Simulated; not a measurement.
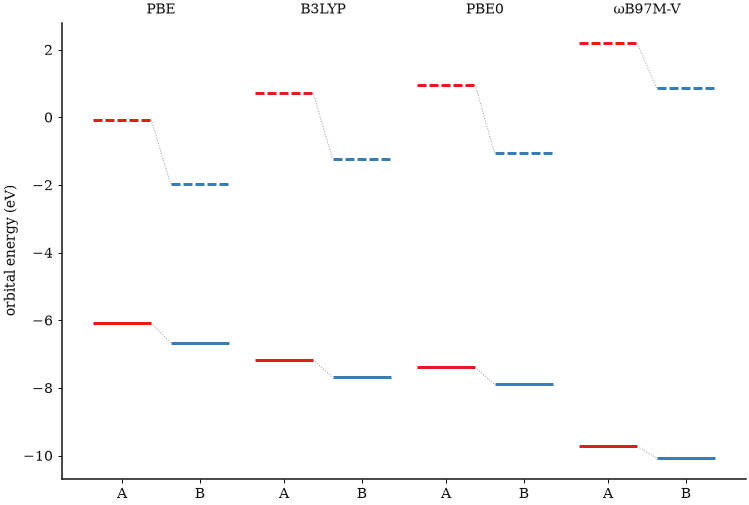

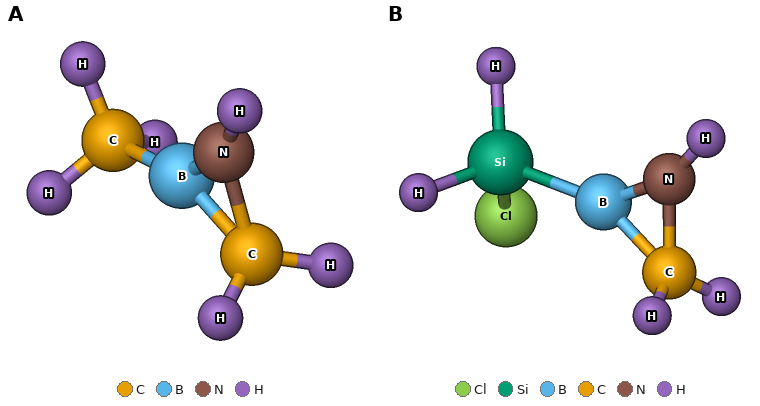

One change: A, C₂H₆BN (SMILES CB1CN1), becomes B, CH₅BClNSi (SMILES Cl[SiH2]B1CN1). CH₃ on B is replaced by SiH₂Cl (bound through Si). HOMO (solid) and LUMO (dashed) computed in def2-TZVPP at PBE0-D4/def2-TZVP geometries, both minima by their frequencies, gas phase. Empty levels above zero depend strongly on the basis.

> What does the change do to HOMO and LUMO?

PBE: the HOMO falls by 0.59 eV, the LUMO falls by 1.89 eV, and the separation goes from 6.00 to 4.70 eV. B3LYP: the HOMO falls by 0.51 eV, the LUMO falls by 1.96 eV, and the separation goes from 7.89 to 6.44 eV. PBE0: the HOMO falls by 0.51 eV, the LUMO falls by 2.03 eV, and the separation goes from 8.35 to 6.83 eV. ωB97M-V: the HOMO falls by 0.34 eV, the LUMO falls by 1.33 eV, and the separation goes from 11.92 to 10.93 eV.

> Do the functionals agree on the effect?

They agree on the direction for both levels; the HOMO shift lies between −0.59 and −0.34 eV and the LUMO shift between −2.03 and −1.33 eV, while the separations themselves differ by up to 6.2 eV between functionals.

Known limits of this run: one conformer of each flexible molecule.
